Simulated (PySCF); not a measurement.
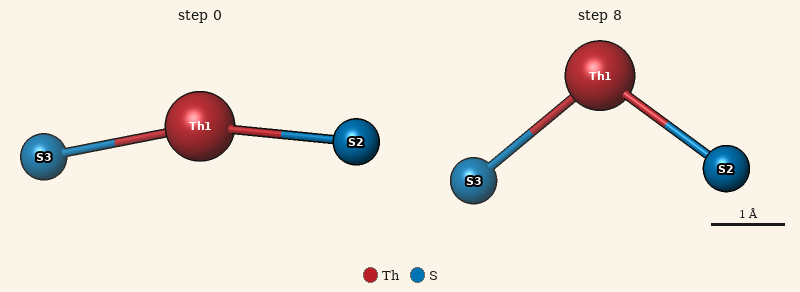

The structure of ThS$_{2}$ before (left) and after (right) a relaxation, at one scale.

The picture is a ball-and-stick view, seen at a tilt.

The start is a saddle point found before, displaced along its imaginary mode.

Method: RKS BP86, Th Stuttgart RSC 1997 with ECP60, S def2-SVP; non-relativistic Hamiltonian with scalar-relativistic core potentials; density fitting (PySCF). Set-up: symmetry kept (C2v).

**Describe what moved and what it gained.**

The atom that moves furthest after the best rigid fit is Th1 (0.70 Å). Largest moves by element: Th 0.70 Å, S 0.59 Å. Among the contacts that change: Th1–S2 2.480 → 2.417 Å. Bond angles that change, for instance: S2–Th1–S3 165.2° → 110.8°. Over 8 geometry steps the energy falls by 0.654 eV. Largest force component: 0.46 eV/Å at the start, 0.0046 eV/Å at the end. The forces were under the threshold at step 6 (counted from 0), but the run went on from there.

Time and hardware: the PySCF run behind this (3 atoms in its input) took 48 s (wall time) on 2 threads of Arm Neoverse V2. The host was shared with other jobs, which can slow a run.
